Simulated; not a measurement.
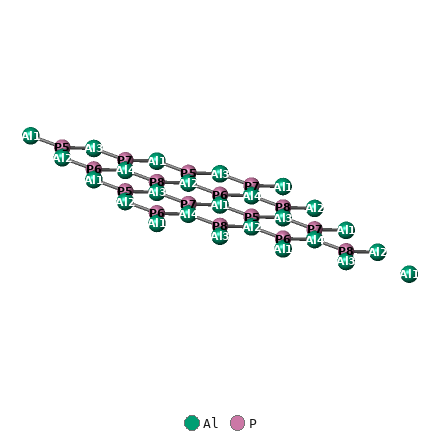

The system is Ag on a two-dimensional sheet of AlP of the honeycomb type (8 atoms of substrate and one adsorbate in a 2 × 2 cell); the picture shows it without the atoms that are moved over the map. Ag is moved over the surface cell at a fixed height above a rigid substrate; the origin of the map has the adsorbate above Al1; the height is held at 2.50 Å. Places are given modulo a cell vector. The map is drawn in real space over the plane of the surface. The grid has 6 × 6 points; 10 points were computed and 26 follow by symmetry. Places are given in fractions of the 1 × 1 surface cell. Energies: meV, counted from the lowest grid point. The magnetic moment jumps between some neighbouring points. At a fixed height the lowest place need not be the adsorption site. Theory: DFT PBE+D3(BJ), scalar-relativistic, plane waves, PAW. Settings: cutoff 420 eV, k-mesh 6×6×1, gaussian smearing 0.05 eV, spin-polarised.

Range: position of Ag9 along the first surface vector from 0.000 to 0.833; position of Ag9 along the second surface vector from 0.000 to 0.833.

**What landscape does the calculation give?**

The lowest grid point is at a bridge site between Al and P, (1/6, 2/6) of the cell vectors. The same energy is found at a bridge site between P and Al, (1/6, 5/6) of the cell vectors; a bridge site between Al and P, (4/6, 5/6) of the cell vectors. The highest grid point, the top site over a surface P atom, (2/6, 4/6) of the cell vectors, lies 181 meV above the lowest. At the lowest point the adsorbate has 1 Al at 2.74 Å and 1 P at 2.75 Å as nearest neighbours, at the highest 1 P at 2.51 Å.

| second ↓, first → | 0/6 | 1/6 | 2/6 | 3/6 | 4/6 | 5/6 |
| --- | --- | --- | --- | --- | --- | --- |
| 5/6 | 29 | 0 | 83 | 83 | 0 | 29 |
| 4/6 | 26 | 83 | 181 | 83 | 26 | 38 |
| 3/6 | 65 | 83 | 83 | 65 | 80 | 80 |
| 2/6 | 26 | 0 | 26 | 80 | 112 | 80 |
| 1/6 | 29 | 29 | 38 | 80 | 80 | 38 |
| 0/6 | 69 | 29 | 26 | 65 | 26 | 29 |

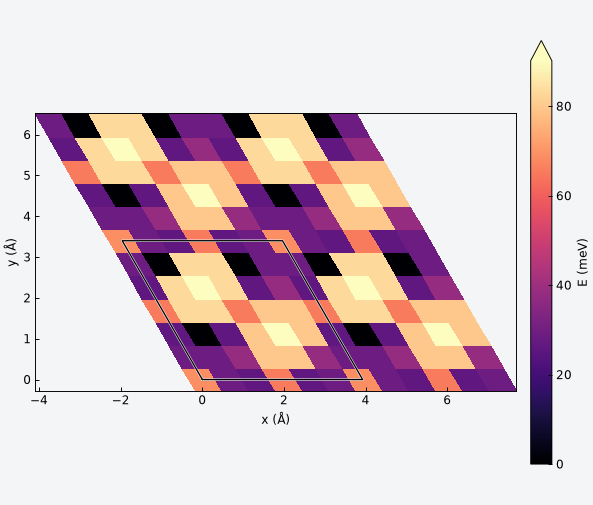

In the figure: one coloured cell a grid point, the outline of one cell of the 2 × 2 shown, one colour for all values above the top of the scale.

Each point was launched as `dft run input.yaml --threads 1 --pin off --max-ram 3072MiB --backend cpu --events-out ev --progress --plain --runs-dir out`. The whole map (10 points run) took 36 min on 1 thread of Arm Neoverse V1 (shared host).

PAW datasets: the set soft_1.
